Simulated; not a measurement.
## Molecular dynamics of HfSiNH7Cl2O2 (part 1 of 4)

The run: molecular dynamics of HfSiNH7Cl2O2. Method and program: RHF/def2-SVP.

It belongs to a series of runs on one base structure; here: dynamics from the highest image of the converged band. Figures and captions count atoms from 1; the log counts them from 0 in places.

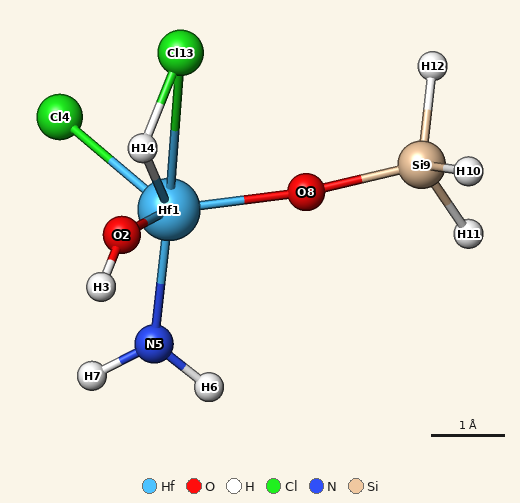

The input geometry (ball-and-stick view, seen at a tilt; atoms are numbered from 1 in the order of the input). Sticks mark near contacts.

Input:
```yaml
crystal:
  periodic: [false, false, false]
  atoms:
    - { symbol: Hf, position_ang: [0.07035, -0.180332, 0.18662] }
    - { symbol: O, position_ang: [0.592611, 0.380406, 2.116946] }
    - { symbol: H, position_ang: [0.410686, 1.072201, 2.735044] }
    - { symbol: Cl, position_ang: [1.85703, -0.039796, -1.419232] }
    - { symbol: "N", position_ang: [-1.090348, 1.40221, -0.313592] }
    - { symbol: H, position_ang: [-2.08642, 1.363425, -0.445583] }
    - { symbol: H, position_ang: [-0.769809, 2.322444, -0.563578] }
    - { symbol: O, position_ang: [-1.231356, -1.602625, -0.005419] }
    - { symbol: Si, position_ang: [-2.200838, -2.936804, -0.105454] }
    - { symbol: H, position_ang: [-2.567321, -3.391566, 1.253529] }
    - { symbol: H, position_ang: [-3.435107, -2.587737, -0.844902] }
    - { symbol: H, position_ang: [-1.496037, -4.022366, -0.819127] }
    - { symbol: Cl, position_ang: [1.637661, -2.052496, 1.890444] }
    - { symbol: H, position_ang: [1.214498, -0.736766, 2.367405] }
basis:
  gaussian: { orbitals: def2-SVP }
hamiltonian:
  xc: hf
md:
  timestep: 0.5
  n_steps: 200
  ensemble: nve
  temperature: 300.0
  initial_velocities: maxwell_boltzmann
  seed: 4419
```

Hardware: 4 threads of Arm Neoverse V1, 24 GiB of memory available, shared host.

Run as:
```bash
dft run input.yaml --threads 4 --pin off --max-ram 5120MiB --backend cpu --events-out ev --progress --plain --runs-dir out
```

Log:
```
Engine: dft, aarch64-unknown-linux-gnu
Functional definition: HF
  exchange = exact_x
  correlation = 0
1682 factors; integrals over basis functions are off by at most 4.8e-4 eV
mean field evaluation 1: about -39814.4825 eV, gradient 5.9e1 eV
mean field evaluation 2: about -39814.5997 eV, gradient 5.9e1 eV
mean field evaluation 4: about -39821.6842 eV, gradient 4.2e0 eV
mean field evaluation 8: about -39821.7623 eV, gradient 4.3e-1 eV
mean field -39821.76293825 eV, -1463.4227958204 hartree, gradient 1.6e-5 eV, S^2 0.000000; 0 other end points of the search recorded, 0 dependent functions left out
the calculation of the forces begins
reference -39821.76293825 eV, -1463.4227958204 hartree; 45, 45 occupied and 118, 118 virtual orbitals, 1682 factors
md step     0: t =     0.00 fs  T =   300.0 K  F+E_penalty+E_count = -39821.76293825 eV  E_kin = 0.465336 eV  conserved = -39821.29760226 eV  (37 SCF iters)
these checks for a lower state are left out or cut short: starts, cluster_reference, orbital_swaps, neighbouring_geometries, increment
1682 factors; integrals over basis functions are off by at most 4.9e-4 eV
mean field evaluation 16: about -39821.5498 eV, gradient 1.9e0 eV
mean field -39821.75624440 eV, -1463.4225498258 hartree, gradient 8.4e-6 eV, S^2 0.000000; 0 other end points of the search recorded, 0 dependent functions left out
the calculation of the forces begins
reference -39821.75624440 eV, -1463.4225498258 hartree; 45, 45 occupied and 118, 118 virtual orbitals, 1682 factors
md step     1: t =     0.50 fs  T =   295.8 K  F+E_penalty+E_count = -39821.75624440 eV  E_kin = 0.458806 eV  conserved = -39821.29743885 eV  (41 SCF iters)
[... from here on the SCF iterations and repeated set-up lines of each step are left out, up to the last step ...]
md step     2: t =     1.00 fs  T =   284.9 K  F+E_penalty+E_count = -39821.73895242 eV  E_kin = 0.441987 eV  conserved = -39821.29696591 eV  (41 SCF iters)
md step     3: t =     1.50 fs  T =   272.0 K  F+E_penalty+E_count = -39821.71841884 eV  E_kin = 0.421960 eV  conserved = -39821.29645853 eV  (41 SCF iters)
md step     4: t =     2.00 fs  T =   261.9 K  F+E_penalty+E_count = -39821.70245582 eV  E_kin = 0.406219 eV  conserved = -39821.29623677 eV  (41 SCF iters)
md step     5: t =     2.50 fs  T =   256.7 K  F+E_penalty+E_count = -39821.69453632 eV  E_kin = 0.398126 eV  conserved = -39821.29641027 eV  (42 SCF iters)
md step     6: t =     3.00 fs  T =   254.9 K  F+E_penalty+E_count = -39821.69213055 eV  E_kin = 0.395330 eV  conserved = -39821.29680047 eV  (41 SCF iters)
md step     7: t =     3.50 fs  T =   252.8 K  F+E_penalty+E_count = -39821.68929901 eV  E_kin = 0.392176 eV  conserved = -39821.29712293 eV  (41 SCF iters)
md step     8: t =     4.00 fs  T =   247.4 K  F+E_penalty+E_count = -39821.68097456 eV  E_kin = 0.383770 eV  conserved = -39821.29720497 eV  (40 SCF iters)
md step     9: t =     4.50 fs  T =   237.7 K  F+E_penalty+E_count = -39821.66570760 eV  E_kin = 0.368662 eV  conserved = -39821.29704567 eV  (41 SCF iters)
md step    10: t =     5.00 fs  T =   225.1 K  F+E_penalty+E_count = -39821.64583071 eV  E_kin = 0.349083 eV  conserved = -39821.29674793 eV  (42 SCF iters)
md step    11: t =     5.50 fs  T =   212.4 K  F+E_penalty+E_count = -39821.62590619 eV  E_kin = 0.329459 eV  conserved = -39821.29644714 eV  (41 SCF iters)
md step    12: t =     6.00 fs  T =   202.6 K  F+E_penalty+E_count = -39821.61055921 eV  E_kin = 0.314285 eV  conserved = -39821.29627463 eV  (42 SCF iters)
md step    13: t =     6.50 fs  T =   197.3 K  F+E_penalty+E_count = -39821.60237954 eV  E_kin = 0.306057 eV  conserved = -39821.29632280 eV  (29 SCF iters)
md step    14: t =     7.00 fs  T =   195.9 K  F+E_penalty+E_count = -39821.60051361 eV  E_kin = 0.303921 eV  conserved = -39821.29659239 eV  (30 SCF iters)
md step    15: t =     7.50 fs  T =   195.9 K  F+E_penalty+E_count = -39821.60075241 eV  E_kin = 0.303798 eV  conserved = -39821.29695414 eV  (30 SCF iters)
md step    16: t =     8.00 fs  T =   193.7 K  F+E_penalty+E_count = -39821.59760242 eV  E_kin = 0.300414 eV  conserved = -39821.29718798 eV  (41 SCF iters)
md step    17: t =     8.50 fs  T =   187.3 K  F+E_penalty+E_count = -39821.58764464 eV  E_kin = 0.290527 eV  conserved = -39821.29711806 eV  (41 SCF iters)
md step    18: t =     9.00 fs  T =   177.5 K  F+E_penalty+E_count = -39821.57210112 eV  E_kin = 0.275332 eV  conserved = -39821.29676935 eV  (38 SCF iters)
md step    19: t =     9.50 fs  T =   167.6 K  F+E_penalty+E_count = -39821.55634413 eV  E_kin = 0.259953 eV  conserved = -39821.29639090 eV  (42 SCF iters)
md step    20: t =    10.00 fs  T =   161.1 K  F+E_penalty+E_count = -39821.54614501 eV  E_kin = 0.249885 eV  conserved = -39821.29625979 eV  (42 SCF iters)
md step    21: t =    10.50 fs  T =   159.3 K  F+E_penalty+E_count = -39821.54357375 eV  E_kin = 0.247142 eV  conserved = -39821.29643216 eV  (42 SCF iters)
md step    22: t =    11.00 fs  T =   160.8 K  F+E_penalty+E_count = -39821.54611886 eV  E_kin = 0.249400 eV  conserved = -39821.29671914 eV  (42 SCF iters)
md step    23: t =    11.50 fs  T =   162.8 K  F+E_penalty+E_count = -39821.54940690 eV  E_kin = 0.252510 eV  conserved = -39821.29689682 eV  (42 SCF iters)
md step    24: t =    12.00 fs  T =   163.5 K  F+E_penalty+E_count = -39821.55056784 eV  E_kin = 0.253681 eV  conserved = -39821.29688730 eV  (42 SCF iters)
md step    25: t =    12.50 fs  T =   163.0 K  F+E_penalty+E_count = -39821.54955307 eV  E_kin = 0.252796 eV  conserved = -39821.29675663 eV  (42 SCF iters)
md step    26: t =    13.00 fs  T =   162.2 K  F+E_penalty+E_count = -39821.54826509 eV  E_kin = 0.251652 eV  conserved = -39821.29661296 eV  (42 SCF iters)
md step    27: t =    13.50 fs  T =   162.7 K  F+E_penalty+E_count = -39821.54892823 eV  E_kin = 0.252398 eV  conserved = -39821.29652980 eV  (42 SCF iters)
md step    28: t =    14.00 fs  T =   165.3 K  F+E_penalty+E_count = -39821.55288689 eV  E_kin = 0.256353 eV  conserved = -39821.29653358 eV  (42 SCF iters)
md step    29: t =    14.50 fs  T =   169.9 K  F+E_penalty+E_count = -39821.56011367 eV  E_kin = 0.263491 eV  conserved = -39821.29662304 eV  (42 SCF iters)
md step    30: t =    15.00 fs  T =   175.6 K  F+E_penalty+E_count = -39821.56921376 eV  E_kin = 0.272438 eV  conserved = -39821.29677535 eV  (41 SCF iters)
md step    31: t =    15.50 fs  T =   181.1 K  F+E_penalty+E_count = -39821.57784739 eV  E_kin = 0.280919 eV  conserved = -39821.29692824 eV  (41 SCF iters)
md step    32: t =    16.00 fs  T =   184.9 K  F+E_penalty+E_count = -39821.58377142 eV  E_kin = 0.286792 eV  conserved = -39821.29697916 eV  (41 SCF iters)
md step    33: t =    16.50 fs  T =   186.7 K  F+E_penalty+E_count = -39821.58638958 eV  E_kin = 0.289533 eV  conserved = -39821.29685634 eV  (42 SCF iters)
md step    34: t =    17.00 fs  T =   187.7 K  F+E_penalty+E_count = -39821.58770571 eV  E_kin = 0.291079 eV  conserved = -39821.29662653 eV  (41 SCF iters)
md step    35: t =    17.50 fs  T =   190.0 K  F+E_penalty+E_count = -39821.59120177 eV  E_kin = 0.294710 eV  conserved = -39821.29649141 eV  (30 SCF iters)
md step    36: t =    18.00 fs  T =   194.9 K  F+E_penalty+E_count = -39821.59884928 eV  E_kin = 0.302246 eV  conserved = -39821.29660280 eV  (29 SCF iters)
md step    37: t =    18.50 fs  T =   201.2 K  F+E_penalty+E_count = -39821.60894042 eV  E_kin = 0.312053 eV  conserved = -39821.29688739 eV  (37 SCF iters)
md step    38: t =    19.00 fs  T =   206.3 K  F+E_penalty+E_count = -39821.61717907 eV  E_kin = 0.320067 eV  conserved = -39821.29711206 eV  (42 SCF iters)
md step    39: t =    19.50 fs  T =   208.2 K  F+E_penalty+E_count = -39821.62010749 eV  E_kin = 0.322999 eV  conserved = -39821.29710832 eV  (41 SCF iters)
md step    40: t =    20.00 fs  T =   206.8 K  F+E_penalty+E_count = -39821.61767154 eV  E_kin = 0.320777 eV  conserved = -39821.29689417 eV  (42 SCF iters)
md step    41: t =    20.50 fs  T =   204.0 K  F+E_penalty+E_count = -39821.61305216 eV  E_kin = 0.316435 eV  conserved = -39821.29661751 eV  (41 SCF iters)
md step    42: t =    21.00 fs  T =   202.5 K  F+E_penalty+E_count = -39821.61047202 eV  E_kin = 0.314038 eV  conserved = -39821.29643437 eV  (42 SCF iters)
md step    43: t =    21.50 fs  T =   203.9 K  F+E_penalty+E_count = -39821.61277297 eV  E_kin = 0.316344 eV  conserved = -39821.29642888 eV  (42 SCF iters)
md step    44: t =    22.00 fs  T =   208.5 K  F+E_penalty+E_count = -39821.62005506 eV  E_kin = 0.323462 eV  conserved = -39821.29659288 eV  (42 SCF iters)
md step    45: t =    22.50 fs  T =   214.6 K  F+E_penalty+E_count = -39821.62976652 eV  E_kin = 0.332924 eV  conserved = -39821.29684235 eV  (41 SCF iters)
md step    46: t =    23.00 fs  T =   219.8 K  F+E_penalty+E_count = -39821.63801996 eV  E_kin = 0.340969 eV  conserved = -39821.29705075 eV  (41 SCF iters)
md step    47: t =    23.50 fs  T =   222.1 K  F+E_penalty+E_count = -39821.64160134 eV  E_kin = 0.344509 eV  conserved = -39821.29709239 eV  (41 SCF iters)
md step    48: t =    24.00 fs  T =   221.2 K  F+E_penalty+E_count = -39821.63993529 eV  E_kin = 0.343033 eV  conserved = -39821.29690224 eV  (41 SCF iters)
md step    49: t =    24.50 fs  T =   218.9 K  F+E_penalty+E_count = -39821.63602864 eV  E_kin = 0.339484 eV  conserved = -39821.29654463 eV  (41 SCF iters)
md step    50: t =    25.00 fs  T =   218.6 K  F+E_penalty+E_count = -39821.63537265 eV  E_kin = 0.339140 eV  conserved = -39821.29623283 eV  (41 SCF iters)
md step    51: t =    25.50 fs  T =   223.4 K  F+E_penalty+E_count = -39821.64265693 eV  E_kin = 0.346446 eV  conserved = -39821.29621131 eV  (42 SCF iters)
md step    52: t =    26.00 fs  T =   233.1 K  F+E_penalty+E_count = -39821.65815287 eV  E_kin = 0.361611 eV  conserved = -39821.29654233 eV  (41 SCF iters)
md step    53: t =    26.50 fs  T =   244.9 K  F+E_penalty+E_count = -39821.67685506 eV  E_kin = 0.379836 eV  conserved = -39821.29701869 eV  (42 SCF iters)
md step    54: t =    27.00 fs  T =   254.2 K  F+E_penalty+E_count = -39821.69156300 eV  E_kin = 0.394230 eV  conserved = -39821.29733259 eV  (41 SCF iters)
md step    55: t =    27.50 fs  T =   258.0 K  F+E_penalty+E_count = -39821.69748094 eV  E_kin = 0.400163 eV  conserved = -39821.29731758 eV  (38 SCF iters)
md step    56: t =    28.00 fs  T =   256.5 K  F+E_penalty+E_count = -39821.69481213 eV  E_kin = 0.397785 eV  conserved = -39821.29702684 eV  (41 SCF iters)
md step    57: t =    28.50 fs  T =   252.3 K  F+E_penalty+E_count = -39821.68804909 eV  E_kin = 0.391403 eV  conserved = -39821.29664635 eV  (42 SCF iters)
md step    58: t =    29.00 fs  T =   249.4 K  F+E_penalty+E_count = -39821.68315239 eV  E_kin = 0.386784 eV  conserved = -39821.29636827 eV  (41 SCF iters)
md step    59: t =    29.50 fs  T =   250.3 K  F+E_penalty+E_count = -39821.68452105 eV  E_kin = 0.388207 eV  conserved = -39821.29631359 eV  (41 SCF iters)
md step    60: t =    30.00 fs  T =   255.6 K  F+E_penalty+E_count = -39821.69303964 eV  E_kin = 0.396536 eV  conserved = -39821.29650358 eV  (42 SCF iters)
md step    61: t =    30.50 fs  T =   263.6 K  F+E_penalty+E_count = -39821.70572851 eV  E_kin = 0.408871 eV  conserved = -39821.29685741 eV  (40 SCF iters)
md step    62: t =    31.00 fs  T =   270.7 K  F+E_penalty+E_count = -39821.71705246 eV  E_kin = 0.419843 eV  conserved = -39821.29720924 eV  (40 SCF iters)
md step    63: t =    31.50 fs  T =   273.5 K  F+E_penalty+E_count = -39821.72157086 eV  E_kin = 0.424212 eV  conserved = -39821.29735883 eV  (41 SCF iters)
md step    64: t =    32.00 fs  T =   270.7 K  F+E_penalty+E_count = -39821.71703926 eV  E_kin = 0.419863 eV  conserved = -39821.29717581 eV  (41 SCF iters)
md step    65: t =    32.50 fs  T =   264.1 K  F+E_penalty+E_count = -39821.70632544 eV  E_kin = 0.409606 eV  conserved = -39821.29671957 eV  (40 SCF iters)
md step    66: t =    33.00 fs  T =   258.0 K  F+E_penalty+E_count = -39821.69638025 eV  E_kin = 0.400115 eV  conserved = -39821.29626521 eV  (41 SCF iters)
md step    67: t =    33.50 fs  T =   256.5 K  F+E_penalty+E_count = -39821.69404779 eV  E_kin = 0.397917 eV  conserved = -39821.29613032 eV  (42 SCF iters)
md step    68: t =    34.00 fs  T =   261.1 K  F+E_penalty+E_count = -39821.70135225 eV  E_kin = 0.404943 eV  conserved = -39821.29640953 eV  (42 SCF iters)
md step    69: t =    34.50 fs  T =   269.0 K  F+E_penalty+E_count = -39821.71409835 eV  E_kin = 0.417207 eV  conserved = -39821.29689170 eV  (42 SCF iters)
md step    70: t =    35.00 fs  T =   275.7 K  F+E_penalty+E_count = -39821.72496261 eV  E_kin = 0.427707 eV  conserved = -39821.29725522 eV  (41 SCF iters)
md step    71: t =    35.50 fs  T =   277.9 K  F+E_penalty+E_count = -39821.72831143 eV  E_kin = 0.430999 eV  conserved = -39821.29731265 eV  (41 SCF iters)
md step    72: t =    36.00 fs  T =   274.7 K  F+E_penalty+E_count = -39821.72314454 eV  E_kin = 0.426058 eV  conserved = -39821.29708621 eV  (41 SCF iters)
md step    73: t =    36.50 fs  T =   268.3 K  F+E_penalty+E_count = -39821.71289116 eV  E_kin = 0.416162 eV  conserved = -39821.29672914 eV  (42 SCF iters)
md step    74: t =    37.00 fs  T =   262.2 K  F+E_penalty+E_count = -39821.70309726 eV  E_kin = 0.406679 eV  conserved = -39821.29641868 eV  (37 SCF iters)
md step    75: t =    37.50 fs  T =   259.4 K  F+E_penalty+E_count = -39821.69863228 eV  E_kin = 0.402345 eV  conserved = -39821.29628709 eV  (41 SCF iters)
md step    76: t =    38.00 fs  T =   261.2 K  F+E_penalty+E_count = -39821.70156328 eV  E_kin = 0.405174 eV  conserved = -39821.29638904 eV  (41 SCF iters)
md step    77: t =    38.50 fs  T =   266.6 K  F+E_penalty+E_count = -39821.71028702 eV  E_kin = 0.413602 eV  conserved = -39821.29668523 eV  (41 SCF iters)
md step    78: t =    39.00 fs  T =   272.8 K  F+E_penalty+E_count = -39821.72018766 eV  E_kin = 0.423145 eV  conserved = -39821.29704277 eV  (41 SCF iters)
md step    79: t =    39.50 fs  T =   276.3 K  F+E_penalty+E_count = -39821.72577329 eV  E_kin = 0.428503 eV  conserved = -39821.29727018 eV  (41 SCF iters)
md step    80: t =    40.00 fs  T =   274.9 K  F+E_penalty+E_count = -39821.72364793 eV  E_kin = 0.426435 eV  conserved = -39821.29721275 eV  (40 SCF iters)
md step    81: t =    40.50 fs  T =   269.4 K  F+E_penalty+E_count = -39821.71480589 eV  E_kin = 0.417928 eV  conserved = -39821.29687821 eV  (41 SCF iters)
md step    82: t =    41.00 fs  T =   263.0 K  F+E_penalty+E_count = -39821.70439373 eV  E_kin = 0.407911 eV  conserved = -39821.29648258 eV  (40 SCF iters)
md step    83: t =    41.50 fs  T =   259.2 K  F+E_penalty+E_count = -39821.69840992 eV  E_kin = 0.402103 eV  conserved = -39821.29630685 eV  (42 SCF iters)
md step    84: t =    42.00 fs  T =   259.9 K  F+E_penalty+E_count = -39821.69952990 eV  E_kin = 0.403073 eV  conserved = -39821.29645710 eV  (41 SCF iters)
md step    85: t =    42.50 fs  T =   263.5 K  F+E_penalty+E_count = -39821.70551303 eV  E_kin = 0.408729 eV  conserved = -39821.29678415 eV  (41 SCF iters)
md step    86: t =    43.00 fs  T =   267.1 K  F+E_penalty+E_count = -39821.71135916 eV  E_kin = 0.414315 eV  conserved = -39821.29704374 eV  (42 SCF iters)
md step    87: t =    43.50 fs  T =   268.1 K  F+E_penalty+E_count = -39821.71296691 eV  E_kin = 0.415872 eV  conserved = -39821.29709451 eV  (41 SCF iters)
md step    88: t =    44.00 fs  T =   265.9 K  F+E_penalty+E_count = -39821.70938072 eV  E_kin = 0.412430 eV  conserved = -39821.29695077 eV  (42 SCF iters)
md step    89: t =    44.50 fs  T =   261.7 K  F+E_penalty+E_count = -39821.70269772 eV  E_kin = 0.405981 eV  conserved = -39821.29671663 eV  (42 SCF iters)
md step    90: t =    45.00 fs  T =   257.9 K  F+E_penalty+E_count = -39821.69650959 eV  E_kin = 0.400002 eV  conserved = -39821.29650800 eV  (41 SCF iters)
md step    91: t =    45.50 fs  T =   256.4 K  F+E_penalty+E_count = -39821.69406362 eV  E_kin = 0.397651 eV  conserved = -39821.29641221 eV  (42 SCF iters)
md step    92: t =    46.00 fs  T =   258.1 K  F+E_penalty+E_count = -39821.69684538 eV  E_kin = 0.400374 eV  conserved = -39821.29647122 eV  (38 SCF iters)
md step    93: t =    46.50 fs  T =   262.6 K  F+E_penalty+E_count = -39821.70391591 eV  E_kin = 0.407249 eV  conserved = -39821.29666644 eV  (41 SCF iters)
md step    94: t =    47.00 fs  T =   267.8 K  F+E_penalty+E_count = -39821.71224446 eV  E_kin = 0.415335 eV  conserved = -39821.29690912 eV  (41 SCF iters)
md step    95: t =    47.50 fs  T =   271.5 K  F+E_penalty+E_count = -39821.71813800 eV  E_kin = 0.421077 eV  conserved = -39821.29706144 eV  (41 SCF iters)
md step    96: t =    48.00 fs  T =   272.3 K  F+E_penalty+E_count = -39821.71935974 eV  E_kin = 0.422346 eV  conserved = -39821.29701325 eV  (41 SCF iters)
md step    97: t =    48.50 fs  T =   270.7 K  F+E_penalty+E_count = -39821.71672165 eV  E_kin = 0.419934 eV  conserved = -39821.29678786 eV  (41 SCF iters)
md step    98: t =    49.00 fs  T =   268.9 K  F+E_penalty+E_count = -39821.71363151 eV  E_kin = 0.417064 eV  conserved = -39821.29656773 eV  (41 SCF iters)
md step    99: t =    49.50 fs  T =   268.7 K  F+E_penalty+E_count = -39821.71334660 eV  E_kin = 0.416793 eV  conserved = -39821.29655342 eV  (41 SCF iters)
md step   100: t =    50.00 fs  T =   270.3 K  F+E_penalty+E_count = -39821.71604786 eV  E_kin = 0.419282 eV  conserved = -39821.29676549 eV  (42 SCF iters)
md step   101: t =    50.50 fs  T =   271.8 K  F+E_penalty+E_count = -39821.71855269 eV  E_kin = 0.421531 eV  conserved = -39821.29702135 eV  (41 SCF iters)
md step   102: t =    51.00 fs  T =   270.7 K  F+E_penalty+E_count = -39821.71698334 eV  E_kin = 0.419866 eV  conserved = -39821.29711760 eV  (42 SCF iters)
md step   103: t =    51.50 fs  T =   266.1 K  F+E_penalty+E_count = -39821.70981384 eV  E_kin = 0.412818 eV  conserved = -39821.29699626 eV  (41 SCF iters)
md step   104: t =    52.00 fs  T =   259.2 K  F+E_penalty+E_count = -39821.69884035 eV  E_kin = 0.402094 eV  conserved = -39821.29674633 eV  (42 SCF iters)
md step   105: t =    52.50 fs  T =   252.3 K  F+E_penalty+E_count = -39821.68791667 eV  E_kin = 0.391412 eV  conserved = -39821.29650470 eV  (41 SCF iters)
md step   106: t =    53.00 fs  T =   247.9 K  F+E_penalty+E_count = -39821.68085686 eV  E_kin = 0.384485 eV  conserved = -39821.29637236 eV  (41 SCF iters)
md step   107: t =    53.50 fs  T =   247.2 K  F+E_penalty+E_count = -39821.67980350 eV  E_kin = 0.383415 eV  conserved = -39821.29638806 eV  (42 SCF iters)
```
